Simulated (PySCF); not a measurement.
## Electronic structure of C3H10F2N2Si (SMILES NC[C@H]([SiH2]N)C(F)F) in real space

```xyz
18

N    -2.2456    0.1616   -0.7560
C    -1.5860    0.5059    0.4845
C    -0.1139    0.0806    0.6220
Si    0.9888    0.7206   -0.8109
N     2.5756    0.7136   -0.1555
C    -0.0071   -1.4186    0.7738
F    -0.2397   -2.0771   -0.3950
F     1.2521   -1.7857    1.1416
H    -2.1982   -0.8365   -0.9272
H    -1.8006    0.6293   -1.5375
H    -1.6366    1.5923    0.5907
H    -2.1741    0.0633    1.2981
H     0.2631    0.4953    1.5608
H     0.6444    2.1204   -1.0642
H     0.7513   -0.0919   -2.0119
H     3.3324    1.0667   -0.7172
H     2.8841   -0.0892    0.3715
H    -0.6989   -1.8441    1.5208
```

Geometry: GFN2-xTB.

The calculation used PBE0/pcSseg-1, SCF density, gas phase, non-relativistic (PySCF 2.14.0).

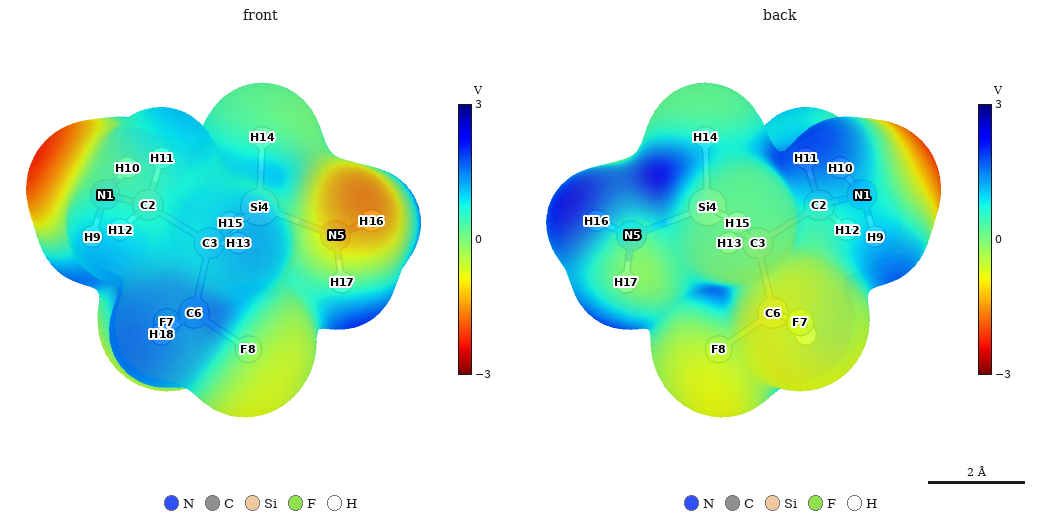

Figure 1. The molecular electrostatic potential painted on the density surface at 0.004 e/bohr³, seen from the front and from behind; red is negative and blue positive.

**Which sites attract a positive test charge, and which a negative one?**

A positive charge is drawn to the negative regions and a negative charge to the positive ones. The most negative region (about −2.1 V, or −48 kcal/mol for a unit charge) lies over N1, the most positive (about +2.1 V, or +48 kcal/mol for a unit charge) over Si4 and H16. N1 is a likely acceptor of a hydrogen bond.

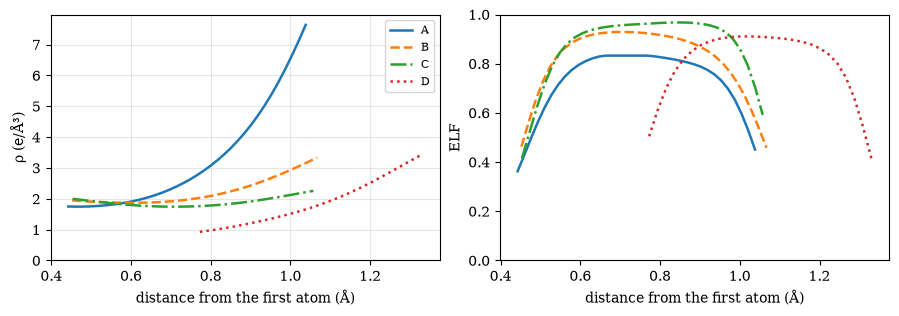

Figure 2. Total electron density and electron localisation function along straight lines between neighbouring atoms. The curves leave out the atomic cores.

**Which curve belongs to which contact (C–C, C–F, C–N and Si–N)? The first atom named is at distance zero.**

Curve A: C–F (1.36 Å): ρ is about 2.2 e/Å³ halfway, with its minimum of 1.7 e/Å³ about 0.5 Å from C; the ELF peaks at about 0.85 between the atoms, as expected for a polar covalent bond. Curve B: C–N (1.45 Å): ρ at the midpoint is about 1.9 e/Å³; the ELF peaks at about 0.95 between the atoms: localised, covalent bonding. Curve C: C–C (1.51 Å): the density is about 1.8 e/Å³ at the midpoint; the ELF peaks at about 0.95 between the atoms (a covalent bond). Curve D: Si–N (1.72 Å): ρ is about 1.1 e/Å³ halfway; the ELF peaks at about 0.90 between the atoms: a shared but strongly polarised pair.

The PBE0/pcSseg-1 NMR shielding run behind this (18 atoms in its input) took 61 s (wall time) on one thread of Arm Neoverse N1, with a peak memory of 0.86 GiB. The host was shared with other jobs, which can slow a run.
